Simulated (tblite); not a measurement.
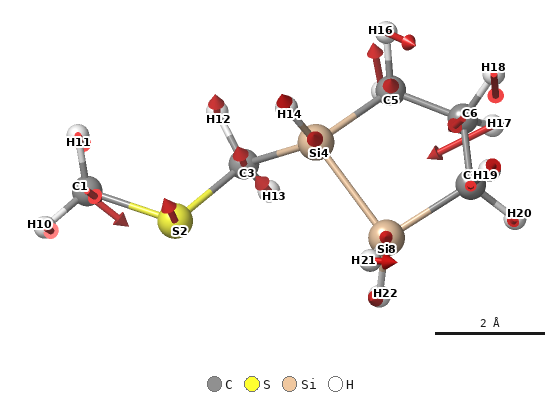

A relaxation of C5H14SSi2. The starting structure is drawn; red arrows show the displacements, at their true length. The two geometries are superimposed by the best rigid fit.

A ball-and-stick model, seen at a tilt.

The calculation used tblite, GFN2-xTB geometry optimisation, gas phase. 

Which element moves most?

Answer. Hydrogen: up to 1.41 Å, against 0.60 Å for sulfur.

What did the optimiser do to the structure, and how much energy did it gain?

Answer. After 192 geometry steps the energy has fallen by 24.7 kcal/mol. An H atom moves most after the best rigid fit: 1.41 Å. By element the largest moves are H 1.41 Å, S 0.60 Å, C 0.58 Å, Si 0.45 Å. Among the contacts that change: C–Si 1.835 → 1.920 Å, C–C 1.448 → 1.530 Å, Si–Si 2.240 → 2.318 Å, C–Si 1.858 → 1.912 Å. Among the angles between lasting bonds that change: Si–Si–H 108.1° → 119.3°, Si–Si–H 112.0° → 121.8°, C–C–C 119.8° → 111.5°. Among other motions, torsion angles change about C–C by about 55°, C–Si by about 45°, C–C by about 40°.

The GFN2-xTB geometry optimisation behind this (22 atoms in its input) took 2.1 s on one thread of Arm Neoverse V1, with a peak memory of 0.18 GiB. The host was shared with other jobs.
